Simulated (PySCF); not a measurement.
Consider C2N2O2Os (charge +2).

```yaml
atoms:
  - { symbol: Os, position_ang: [0.0000, 0.0000, 0.1779] }
  - { symbol: O, position_ang: [0.9884, 0.9884, 1.1217] }
  - { symbol: O, position_ang: [-0.9884, -0.9884, 1.1217] }
  - { symbol: C, position_ang: [1.1240, -1.1240, -0.9568] }
  - { symbol: N, position_ang: [1.7774, -1.7774, -1.7306] }
  - { symbol: C, position_ang: [-1.1240, 1.1240, -0.9568] }
  - { symbol: N, position_ang: [-1.7774, 1.7774, -1.7306] }
```

Core potentials replace the inner electrons of Os.

Theory: RKS BP86, Os def2-SVP with ECP60, O def2-SVP, C def2-SVP, N def2-SVP; non-relativistic Hamiltonian with scalar-relativistic core potentials where named; density fitting (PySCF 2.14.0).

Q: What will maps of the electron density and electron localisation function show?

A: C–N (1.21 Å): ρ at the midpoint is about 3.2 e/Å³; the ELF peaks at about 0.85 between the atoms: a short, multiple covalent bond.
C–Os (1.95 Å): the density is about 1.2 e/Å³ at the midpoint; the ELF peaks at about 0.85 in the valence shell of C, 0.7 Å from its nucleus, and is about 0.45 at the midpoint.

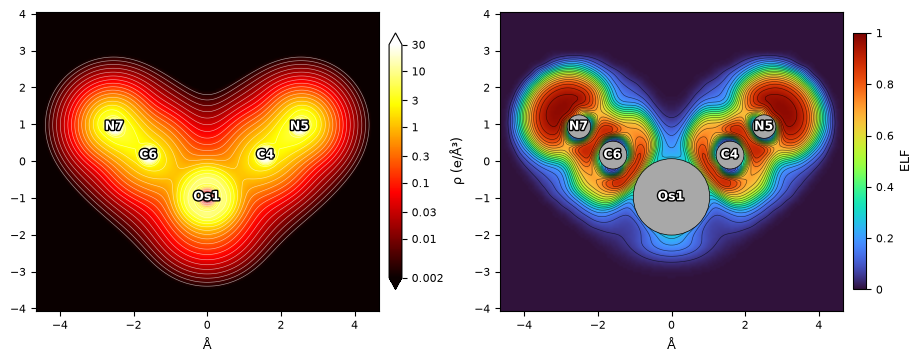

Computed electron density and electron localisation function on the plane of atoms C4, Os1 and C6, in this order. Grey discs cover the atomic cores in the ELF map. 

Time and hardware: the PySCF run behind this (7 atoms in its input) took 16 s (wall time) on 2 threads of Arm Neoverse V2. The host was shared with other jobs.
